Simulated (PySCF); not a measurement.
## Electronic structure of C₅H₉GaO···C₃H₉N in real space

Input

```
{"job": {"kind": "inter", "xc": "PBE0", "basis": "def2-SVP", "disp": "d3bj", "pairs": false}, "charge": 0, "multiplicity": 1, "parts": [{"atoms": "0-14", "charge": -1, "multiplicity": 1}, {"atoms": "15-28", "charge": 1, "multiplicity": 1}]}
C     -0.382233    -2.727079     2.051114
C     -0.450457    -1.571033     1.694198
Ga    -0.690457     0.314034     1.124703
C      1.357937     0.900790     0.118211
C      1.549465    -0.233847    -0.622093
C      0.946913    -0.401816    -1.985610
O      2.226668    -1.277391    -0.219255
H     -0.330402    -3.743862     2.361790
H     -0.624049     1.347424     2.280656
H     -1.680371     0.505957    -0.050234
H      2.004911     1.078678     0.969642
H      1.032496     1.796823    -0.398540
H      0.432480     0.500786    -2.310111
H      1.736110    -0.647754    -2.695547
H      0.242648    -1.235955    -1.967643
C      4.688414    -0.839703     1.882028
N      3.314593    -1.337851     2.051001
C      2.666262    -0.677018     3.193848
C      3.320428    -2.796467     2.254589
H      5.136096    -1.330368     1.018226
H      4.653123     0.235223     1.705868
H      5.290155    -1.044662     2.773054
H      2.644471    -1.196647     0.779588
H      3.185751    -0.919562     4.125927
H      2.685175     0.401292     3.039944
H      1.632093    -1.015703     3.251467
H      2.288459    -3.136984     2.334564
H      3.789413    -3.270203     1.392825
H      3.868026    -3.061830     3.164144
```

Launched as:

```sh
OMP_NUM_THREADS=1 python cluster_run.py task.json out
```

Geometry: GFN1-xTB.

The calculation used PySCF 2.14.0, PBE0-D3(BJ)/def2-SVP, SCF density, gas phase.

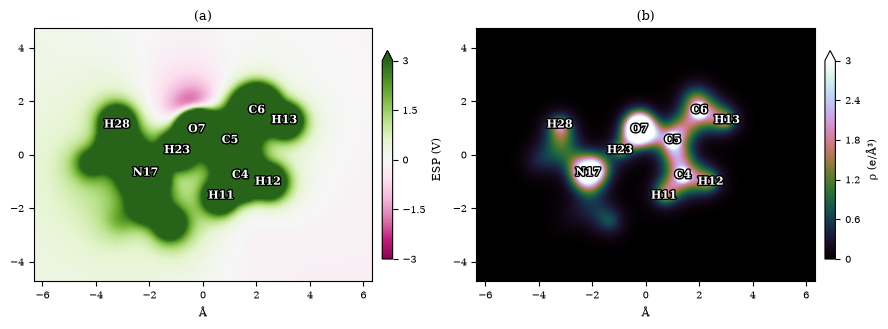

Figure 1. (a) molecular electrostatic potential; (b) total electron density on the plane of atoms C5, C6 and H13.

Read the bonding off the picture.

Atoms in the plane: C, O, H and N.
N17···H23 (1.44 Å): the density falls to about 0.72 e/Å³ on the way.
C–O (1.31 Å): the density is about 2.6 e/Å³ at the midpoint.
C–H (1.08 Å): ρ is about 1.9 e/Å³ halfway.
C–C (1.37 Å): the density is about 2.2 e/Å³ at the midpoint.
Outside the dense part of the complex the potential is most negative (−1.8 V) near O7.

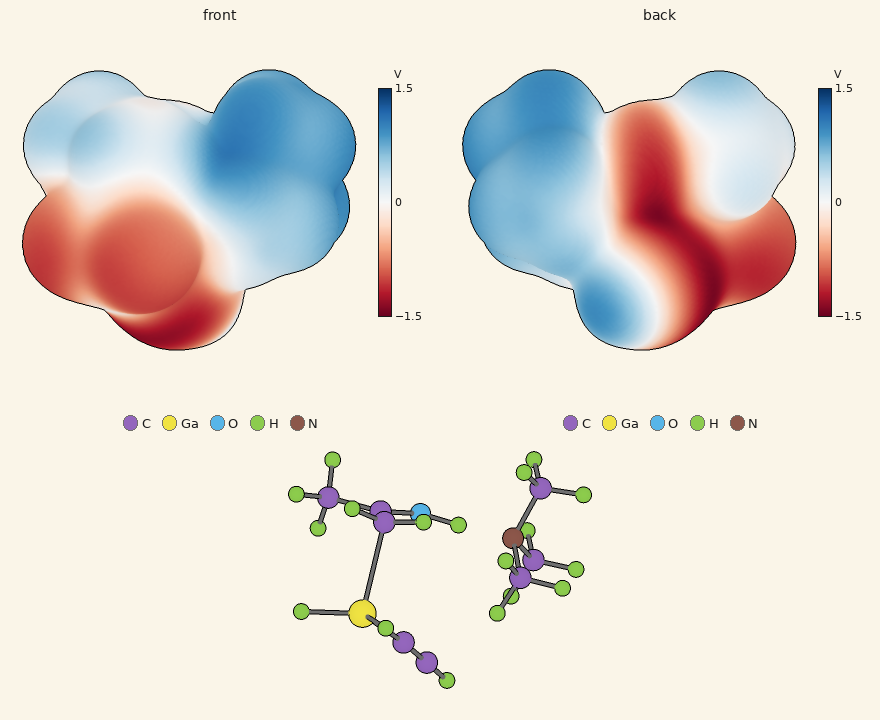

Figure 2. The molecular electrostatic potential painted on the density surface at 0.001 e/bohr³, seen from the front and from behind; the colour scale runs from red (negative) to blue (positive). The bare structure is drawn below in the same view.

Which sites attract a positive test charge, and which a negative one?

A positive charge is drawn to the negative regions and a negative charge to the positive ones. The most negative region (about −1.4 V) lies over C1, C2 and O7, the most positive (about +1.0 V) over H11, H21 and H25.

How polar is the complex by this calculation?

Its dipole moment is 6.19 D.

Run time: the PySCF run behind this (29 atoms in its input) took 6.5 min on one thread of Intel Xeon at 2.5 GHz, with a peak memory of 1.1 GiB. The host was shared, so the time is rough.
